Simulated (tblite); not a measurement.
Molecular dynamics of C$_{4}$H$_{5}$N (part 1 of 2)

System: C$_{4}$H$_{5}$N (methacrylonitrile).
Method: GFN2-xTB Langevin dynamics, gas phase (tblite 0.8.0).

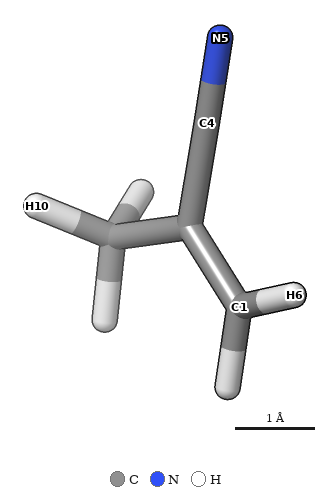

Figure 1. The input geometry (stick view, seen at a tilt; atoms are numbered from 1 in the order of the input).

### Input
```
{"job": {"dt": 1.5, "steps": 8000, "equilibration": 400, "friction": 0.005, "h_mass": 4.0, "temperature": 600, "xc": "GFN2-xTB", "basis": "xTB", "kind": "md"}, "charge": 0, "multiplicity": 1}
C      1.332115    -0.545734    -0.213653
C      0.204939     0.152840    -0.102586
C     -1.135516    -0.433265     0.220488
C      0.223560     1.557487    -0.295802
N      0.223734     2.693335    -0.449571
H      2.271305    -0.074071    -0.448314
H      1.343808    -1.613434    -0.072333
H     -1.057495    -1.509511     0.351680
H     -1.841500    -0.220514    -0.581957
H     -1.529420     0.011484     1.134088
```

The first line tells a small driver script what to run in tblite; the rest is the geometry in Å.

Hardware: 1 CPU thread, shared host.

Launch command:
```bash
OMP_NUM_THREADS=1 python <driver script> task.json out
```

### The program's output
```
t/fs     T/K   E - E0/eV
     0.0    641.9    -0.0000
   525.0    454.6     0.4787
  1050.0    393.8     0.6581
  1575.0    385.7     0.4174
  2100.0    757.4     0.7921
  2625.0    450.7     0.5640
  3150.0    390.5     0.7082
  3675.0    768.8     0.4744
  4200.0    382.8     0.3797
  4725.0    461.1     0.5010
  5250.0    606.5     0.7795
  5775.0    430.4     0.5727
  6300.0    507.3     0.8867
  6825.0    768.5     0.5074
  7350.0    519.3     0.8985
  7875.0    633.1     1.0589
  8400.0    422.1     0.2417
  8925.0    452.2     0.3311
  9450.0    321.2     0.6894
  9975.0    252.9     0.5712
 10500.0    667.4     0.6969
 11025.0    839.5     0.6236
 11550.0    744.0     0.8085
 12075.0    984.1     0.5346
 12600.0    583.9     0.3836
```

### Trajectory as extended XYZ (Å, eV, eV/Å), 25 frames, from step=0 to step=8400
```
10
Properties=species:S:1:pos:R:3:forces:R:3 step=0 time_fs=0.0 energy=-379.93924 temperature=641.9
C     1.3321   -0.5457   -0.2137    0.0010  -0.0020  -0.0010
C     0.2049    0.1528   -0.1026    0.0020   0.0010  -0.0010
C    -1.1355   -0.4333    0.2205    0.0030   0.0020  -0.0010
C     0.2236    1.5575   -0.2958   -0.0030   0.0010   0.0010
N     0.2237    2.6933   -0.4496    0.0010   0.0010   0.0000
H     2.2713   -0.0741   -0.4483   -0.0010   0.0010   0.0000
H     1.3438   -1.6134   -0.0723    0.0000  -0.0020   0.0020
H    -1.0575   -1.5095    0.3517    0.0000   0.0000   0.0010
H    -1.8415   -0.2205   -0.5820   -0.0020   0.0000  -0.0010
H    -1.5294    0.0115    1.1341   -0.0010  -0.0010   0.0010
10
Properties=species:S:1:pos:R:3:forces:R:3 step=350 time_fs=525.0 energy=-379.46053 temperature=454.6
C     1.1279   -0.0874   -1.6112   -2.1140   0.1170   1.9270
C     0.0984    0.3175   -0.8223    1.2130  -0.6220   0.8560
C    -0.7067   -0.6666    0.0283    2.5260   0.1810  -1.4030
C    -0.0736    1.7109   -0.5691   -0.3960  -0.4320  -1.1010
N    -0.2896    2.8335   -0.6782    0.1360   0.0280   0.5130
H     1.7823    0.6665   -1.9118    0.9220   0.3860  -1.0390
H     1.2381   -1.1481   -1.6963    0.4880  -0.0240  -0.4890
H    -0.3953   -1.6754   -0.2095    0.4160  -0.2440   0.1610
H    -1.6712   -0.6218   -0.2780   -3.1790   0.3990  -0.4280
H    -0.5654   -0.4536    1.0523   -0.0120   0.2110   1.0040
10
Properties=species:S:1:pos:R:3:forces:R:3 step=700 time_fs=1050.0 energy=-379.28111 temperature=393.8
C     1.2514   -0.6829   -2.2240   -0.0030  -0.9860  -1.0040
C     0.7994   -0.4400   -1.0018   -0.8850  -0.1300  -0.3090
C     0.3761   -1.4674   -0.0206    0.7890   1.3560   2.6540
C     0.4550    0.8473   -0.5592    0.9790   1.5730  -0.3340
N     0.4984    1.9594   -0.2534   -0.5460  -0.6460   0.0380
H     1.2088   -0.0464   -3.1140    0.4380   0.0910   0.9010
H     1.5533   -1.7178   -2.4279   -0.1630   0.4340  -0.0740
H     1.1303   -2.0413    0.5151    0.3570   0.1170  -0.3550
H    -0.3754   -2.0984   -0.2949   -1.5300  -2.0610  -1.8510
H    -0.1956   -0.9332    0.7600    0.5650   0.2510   0.3340
10
Properties=species:S:1:pos:R:3:forces:R:3 step=1050 time_fs=1575.0 energy=-379.52181 temperature=385.7
C     0.5910   -0.8962   -1.3422   -0.6770  -0.9720   0.0620
C    -0.2180   -1.0186   -0.2936    0.0980   0.1270   1.2630
C    -1.2525   -2.1213   -0.0538    0.6140  -0.2990   0.9770
C     0.0083    0.0205    0.7161    0.2440  -1.2660  -0.7650
N     0.4447    0.8213    1.4112   -0.4340  -0.0210   0.0270
H     1.3960   -0.2232   -1.4128    0.3720   0.8800   0.0020
H     0.4860   -1.5782   -2.1549    0.0640  -0.3980  -0.3810
H    -1.2093   -2.5799    1.0130    0.4720   0.6580  -1.7650
H    -1.3087   -2.9378   -0.8222    0.4770   0.9620   0.7460
H    -2.1757   -1.6011   -0.0411   -1.2300   0.3280  -0.1670
10
Properties=species:S:1:pos:R:3:forces:R:3 step=1400 time_fs=2100.0 energy=-379.14712 temperature=757.4
C     2.2203    0.2723   -1.6474   -1.7020  -1.5310  -4.2370
C     1.6890   -0.3656   -0.6624   -1.2970  -0.8320   3.6910
C     0.2654   -0.8888   -0.6287    1.3770   1.9670  -3.0900
C     2.3210   -0.2581    0.6302   -1.8640  -0.4350  -3.5760
N     2.7297   -0.0520    1.6517    1.5120   0.4560   3.3620
H     3.1832    0.6228   -1.5877    1.6360   0.9600  -0.3960
H     1.6702   -0.0203   -2.6562    1.4630   1.4850   1.5790
H     0.0141   -0.9413   -1.7305   -0.3230  -0.3810   1.3000
H    -0.3420   -0.1593   -0.1602   -0.6780   0.9380   0.3150
H     0.1351   -1.7433   -0.0959   -0.1240  -2.6270   1.0500
10
Properties=species:S:1:pos:R:3:forces:R:3 step=1750 time_fs=2625.0 energy=-379.37523 temperature=450.7
C     1.8709    0.4571    0.3928    0.0900  -1.2950  -3.2250
C     0.7492   -0.1751    0.7174    1.2210   0.4670  -0.4700
C     0.0408   -1.1622   -0.1146   -0.0770   0.7980  -2.0250
C     0.2470    0.0897    1.9741   -3.5500   0.0140   5.1050
N    -0.3343    0.1644    3.0104    2.4350  -0.0690  -3.8480
H     2.3267    1.2284    0.9078    0.7070   0.9330   0.9670
H     2.2651    0.2091   -0.6406   -0.1430   0.4920   1.3230
H     0.6088   -1.8708   -0.7076    0.5500   0.0530   0.3840
H    -0.6314   -0.7006   -0.8591    0.4110   0.5110   0.0500
H    -0.6346   -1.6238    0.4928   -1.6440  -1.9040   1.7390
10
Properties=species:S:1:pos:R:3:forces:R:3 step=2100 time_fs=3150.0 energy=-379.23101 temperature=390.5
C     1.5772   -0.1342    1.1658    0.8410   2.3900  -1.0480
C     0.8346   -1.1664    0.8257   -1.3530   0.4040   2.1710
C     0.9370   -1.9038   -0.4142   -1.2760   3.4770  -1.6650
C    -0.1494   -1.5513    1.7739   -1.4050  -2.1760   2.3910
N    -0.8145   -2.0464    2.6053    1.4970   1.5820  -2.2550
H     1.3922    0.5408    2.0280    0.3790  -0.9000  -0.7140
H     2.2264    0.2570    0.3223   -0.3040  -0.2930   1.5010
H     1.1931   -2.8505   -0.2542    1.0800  -3.9370   0.5010
H     1.7612   -1.3460   -0.9140   -0.9430  -0.7210  -0.7200
H    -0.1082   -1.8982   -0.8654    1.4840   0.1730  -0.1620
10
Properties=species:S:1:pos:R:3:forces:R:3 step=2450 time_fs=3675.0 energy=-379.46483 temperature=768.8
C    -0.2851   -0.7588   -0.2917   -1.4960   1.8490  -1.3160
C     0.5408   -1.7482   -0.1115    1.3190  -1.4980   1.6200
C     1.5696   -2.1031   -1.1819   -3.2420   1.1400  -1.4220
C     0.5666   -2.3850    1.2092    1.5930  -0.0190  -0.0120
N     0.9020   -2.7868    2.2455   -0.9760   0.4740  -1.5250
H    -1.0562   -0.4061    0.3873    0.3300  -0.2950  -0.0510
H    -0.2664   -0.2436   -1.2751   -0.0640  -0.2140   0.8180
H     1.9828   -1.1787   -1.6160   -0.4030  -0.2660   0.0710
H     0.9384   -2.6390   -1.9744    1.1400   0.5850   0.7510
H     2.3647   -2.6726   -0.9046    1.8000  -1.7560   1.0650
10
Properties=species:S:1:pos:R:3:forces:R:3 step=2800 time_fs=4200.0 energy=-379.55950 temperature=382.8
C    -0.7096   -2.0075   -0.9699   -0.1620   0.0070  -0.4300
C     0.0047   -2.0447    0.1702    0.0210   0.9170  -2.6050
C     1.3696   -1.4996    0.2494   -1.1060   2.6910   0.3260
C    -0.6104   -2.5901    1.2517   -0.5420  -1.1060   0.6150
N    -1.1983   -3.3023    1.9206   -0.6460  -0.4600   1.3220
H    -1.7333   -2.3924   -1.0143    0.5140   0.2230   0.0360
H    -0.3049   -1.6098   -1.9197   -0.2360  -0.3330   0.8370
H     1.5449   -1.0122   -0.7192    0.5560  -0.2690   0.3860
H     2.0834   -2.2076    0.5361    1.0360  -0.8260   0.2630
H     1.2918   -0.6756    1.0335    0.5650  -0.8450  -0.7510
10
Properties=species:S:1:pos:R:3:forces:R:3 step=3150 time_fs=4725.0 energy=-379.43824 temperature=461.1
C    -0.8250   -1.9714   -0.9773   -1.5480  -1.3230   2.4430
C    -0.9769   -2.4424    0.3189    3.0700   0.7000  -3.2710
C     0.1875   -2.7223    1.2037   -0.3300  -0.7850   1.3990
C    -2.2675   -2.5411    0.7148   -0.5300  -0.3810   0.0420
N    -3.4000   -2.6090    0.7430   -2.1080  -0.1120   0.6100
H    -1.6832   -1.8917   -1.6160   -0.2990   0.3020   0.0930
H     0.0735   -1.7779   -1.4513    1.5840   0.1240  -0.3820
H     0.2445   -3.7389    1.7212   -0.7100   1.1450  -0.7570
H     0.0831   -1.9720    1.9834    0.3970  -0.0110   0.4320
H     1.1375   -2.6263    0.7320    0.4740   0.3410  -0.6080
10
Properties=species:S:1:pos:R:3:forces:R:3 step=3500 time_fs=5250.0 energy=-379.15978 temperature=606.5
C    -0.3937   -3.9349   -0.2232    0.7920   3.2250  -1.6640
C    -0.5204   -4.5665    0.8840    0.8420  -2.2670   0.3500
C    -0.0857   -5.9571    1.0655   -0.7980  -2.2380   0.8100
C    -1.0922   -3.9290    1.9083   -0.9890   0.3540   2.7290
N    -1.5950   -3.6385    2.8880   -0.7540   0.9250   1.2230
H    -0.4200   -2.8329   -0.2231   -0.5230  -0.7950  -0.5700
H     0.0702   -4.4776   -0.9592    0.8080  -0.4850  -2.2260
H    -0.9035   -6.6307    1.3986   -0.2840   0.4500  -0.3470
H     0.5622   -6.1106    1.9500    0.4400   0.5020  -0.8980
H     0.2430   -6.4016    0.1137    0.4660   0.3290   0.5920
10
Properties=species:S:1:pos:R:3:forces:R:3 step=3850 time_fs=5775.0 energy=-379.36657 temperature=430.4
C     0.7079   -4.7935    0.2844   -1.1310   0.7480   0.8780
C    -0.2808   -5.0135    1.1720    1.8260   1.2970   1.3240
C    -1.5924   -5.6262    0.9175    1.3990  -3.0990   0.1280
C    -0.1479   -4.6152    2.5740    0.2440  -0.4040  -1.5050
N    -0.0364   -4.4310    3.6975   -0.0460   0.1590   0.1640
H     1.4809   -4.0327    0.3665   -0.0030  -0.7990   0.3150
H     0.4875   -5.2006   -0.6604    0.2600  -0.1960  -1.1660
H    -1.9375   -5.3935   -0.0534   -0.8320   0.5600  -0.5210
H    -2.1122   -5.4096    1.8020   -1.7250   0.4610   0.4350
H    -1.5056   -6.7771    0.9273    0.0080   1.2740  -0.0520
10
Properties=species:S:1:pos:R:3:forces:R:3 step=4200 time_fs=6300.0 energy=-379.05256 temperature=507.3
C     1.1740   -5.3378    0.2898   -1.2270   2.9880   0.4720
C     0.5866   -4.1749    0.6478   -1.3180  -0.0130   0.3040
C    -0.7805   -3.6405    0.0018    0.9700  -3.4700   1.3180
C     0.9474   -3.5128    1.8726   -1.8410   1.2360   3.5500
N     0.7781   -3.0755    2.9705    1.2510  -1.5880  -4.4580
H     2.1221   -5.5513    0.6011    2.0350  -0.6340   1.2510
H     0.8666   -5.9169   -0.4976   -1.0280  -1.0540  -1.6120
H    -1.6858   -3.7562    0.6819    1.2630  -0.3590  -0.6780
H    -0.8444   -4.3168   -0.8938   -0.4700   1.1920   0.6780
H    -0.7207   -2.6195   -0.1498    0.3660   1.7030  -0.8250
10
Properties=species:S:1:pos:R:3:forces:R:3 step=4550 time_fs=6825.0 energy=-379.43182 temperature=768.5
C     1.1932   -5.3776   -0.5081   -0.7590  -2.1310  -0.4790
C     1.5865   -4.1503   -0.6647    0.5550   2.6740  -1.5360
C     0.9501   -3.3309   -1.7761    1.2740   2.3310   0.8700
C     2.6170   -3.4153    0.0536   -1.6360  -1.0470  -0.2750
N     3.2964   -2.7486    0.6853    0.4080   0.1120   0.0120
H     1.7215   -5.8733    0.2720   -0.2940  -1.1280   0.2850
H     0.4320   -5.8920   -1.2197    1.4350   0.9840   1.6510
H     1.4174   -2.2932   -1.7695   -0.2830  -1.0840  -0.2450
H    -0.0734   -3.1219   -1.5612   -0.8380  -0.2490   0.1340
H     1.0509   -3.7341   -2.7579    0.1370  -0.4610  -0.4160
```

Timing: the tblite run behind this (10 atoms in its input) needed 20 s of wall time on one thread of Arm Neoverse V2, with a peak memory of 0.42 GiB. The machine was shared, so the time is rough.
